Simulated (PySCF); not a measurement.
**C₃H₇F₃O₂Si₂: density, localisation and related maps**

```yaml
atoms:
  - { symbol: C, position_ang: [2.4661, -0.9213, -0.4993] }
  - { symbol: Si, position_ang: [1.3773, 0.4140, 0.2913] }
  - { symbol: Si, position_ang: [-0.7933, 0.1967, -0.5081] }
  - { symbol: O, position_ang: [-1.7746, -0.6271, 0.5738] }
  - { symbol: C, position_ang: [-1.3994, -1.7640, 1.1039] }
  - { symbol: O, position_ang: [-0.3448, -2.2900, 0.9034] }
  - { symbol: C, position_ang: [-1.7071, 1.9108, -0.4091] }
  - { symbol: F, position_ang: [-3.0201, 1.8736, -0.6888] }
  - { symbol: F, position_ang: [-1.1666, 2.7917, -1.2808] }
  - { symbol: F, position_ang: [-1.5934, 2.4867, 0.8069] }
  - { symbol: H, position_ang: [2.5152, -0.8125, -1.5794] }
  - { symbol: H, position_ang: [3.4817, -0.8713, -0.1189] }
  - { symbol: H, position_ang: [2.0789, -1.9119, -0.2787] }
  - { symbol: H, position_ang: [1.3895, 0.2850, 1.7583] }
  - { symbol: H, position_ang: [1.8917, 1.7522, -0.0429] }
  - { symbol: H, position_ang: [-1.2312, -0.3232, -1.8072] }
  - { symbol: H, position_ang: [-2.1769, -2.1771, 1.7656] }
```

Geometry: GFN2-xTB.

Computed with PBE0/pcSseg-1, SCF density, gas phase, non-relativistic in PySCF.

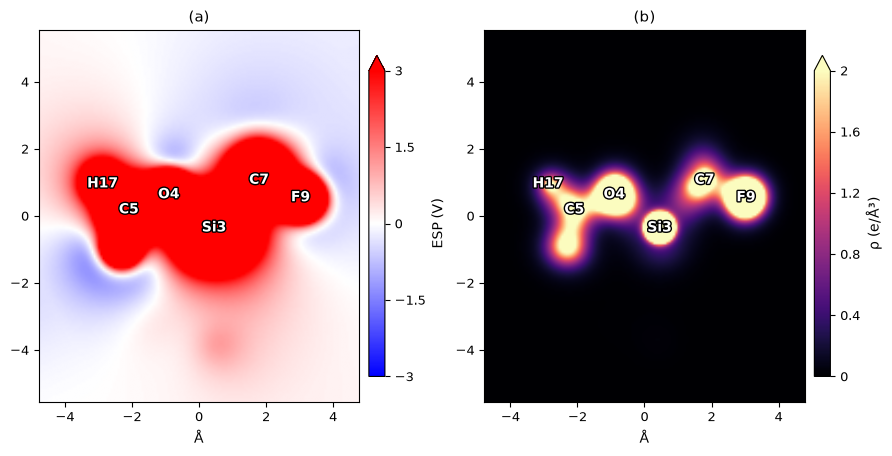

Figure 1. (a) electrostatic potential; (b) electron density on the plane of atoms Si3, C7 and F9.

What does the map show?

Answer.
- The section cuts through Si, O, C, F and H sites.
- C–F (1.35 Å): ρ at the midpoint is about 2.3 e/Å³, with its minimum of 1.8 e/Å³ about 0.5 Å from C.
- Si–O (1.68 Å): ρ is about 1 e/Å³ halfway.
- C–H (1.10 Å): the density is about 2.1 e/Å³ at the midpoint.
- C–O (1.31 Å): ρ is about 2.6 e/Å³ halfway.
- In this plane, outside the dense part of the molecule, the potential is most negative (−1.2 V) near O6, which lies off the plane.

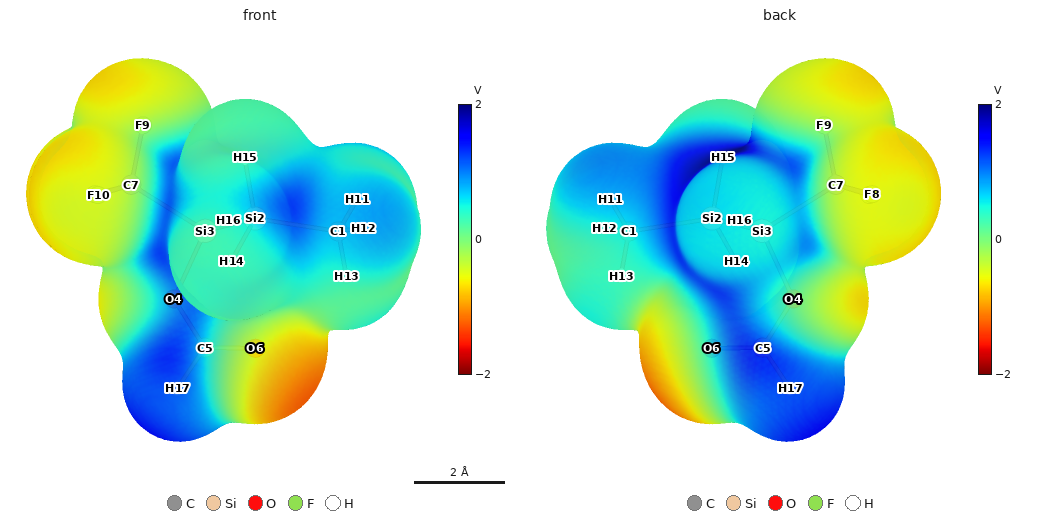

Figure 2. The molecular electrostatic potential painted on the density surface at 0.002 e/bohr³, seen from the front and from behind; the colour scale runs from red (negative) to blue (positive).

Where is the surface potential most negative and most positive?

Answer. The most negative region (about −1.2 V) lies over O6, the most positive (about +1.9 V) over Si3. O6 is a likely acceptor of a hydrogen bond.

How polar is the molecule by this calculation?

Answer. Its dipole moment is 1.94 D.

Cost: the PBE0/pcSseg-1 NMR shielding run behind this (17 atoms in its input) took 85 s (wall time) on one thread of Intel Xeon at 2.7 GHz, with a peak memory of 0.95 GiB. The host was shared with other jobs, which can slow a run.
